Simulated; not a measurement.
# What passes: Bi chain with an N atom on top of one atom

The transmission of a Bi chain with an N atom on top of one atom, at zero bias (LDA). The grey steps count the channels that the perfect lead has open at each energy, the most that could pass. The atoms stand where they were built, without relaxation. Spin–orbit coupling is left out, which changes the bands of Bi strongly. Both spins are treated alike.

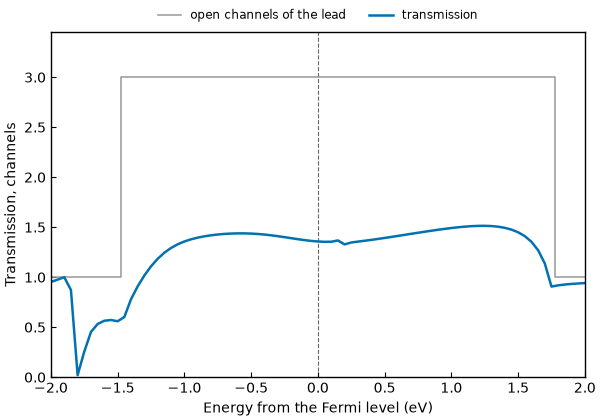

At the Fermi level the lead offers three channels for each spin, of which 1.36 get through. That makes a conductance of 1.36 G₀ (G₀ = 2e²/h). The leads are straight, evenly spaced chains, which a free chain of such atoms needn't be.

Unless a measurement is named, the values are calculated.

Measured cost: 3.8 min on 2 threads of Arm Neoverse V1, shared host (SCF and transmission, LDA, Bi9N, 10 atoms, k-mesh 1×1×3, cutoff 420 eV).
